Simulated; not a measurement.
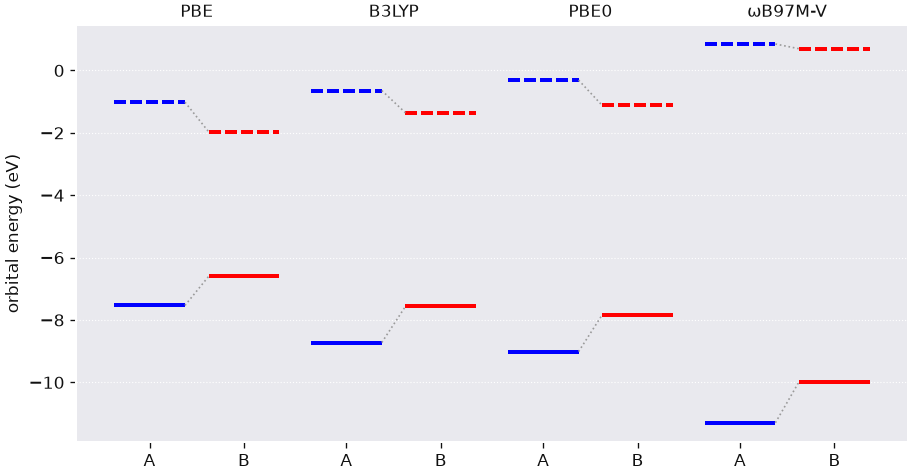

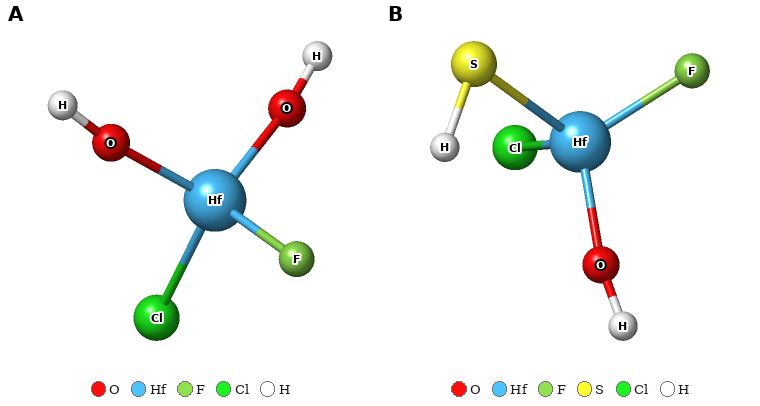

One change: A, HfH₂O₂ClF (SMILES [OH][Hf]([OH])([F])[Cl]), becomes B, HfH₂SOClF (SMILES [OH][Hf@]([F])([SH])[Cl]). OH on Hf is replaced by SH. HOMO (solid) and LUMO (dashed) computed in def2-TZVPP at PBE0-D4/def2-TZVP geometries, both minima by their frequencies, gas phase. Empty levels above zero depend strongly on the basis.

**What does the change do to HOMO and LUMO?**

PBE: the HOMO rises by 0.93 eV, the LUMO falls by 0.95 eV, and the separation goes from 6.52 to 4.64 eV. B3LYP: the HOMO rises by 1.16 eV, the LUMO falls by 0.71 eV, and the separation goes from 8.08 to 6.21 eV. PBE0: the HOMO rises by 1.18 eV, the LUMO falls by 0.81 eV, and the separation goes from 8.70 to 6.71 eV. ωB97M-V: the HOMO rises by 1.32 eV, the LUMO falls by 0.15 eV, and the separation goes from 12.14 to 10.67 eV.

**Do the functionals agree on the effect?**

They agree on the direction for both levels; the HOMO shift lies between 0.93 and 1.32 eV and the LUMO shift between −0.95 and −0.15 eV, while the separations themselves differ by up to 6.0 eV between functionals.

Caveats: core potentials past krypton; spin-orbit coupling is left out, and with Hf it can shift these values.
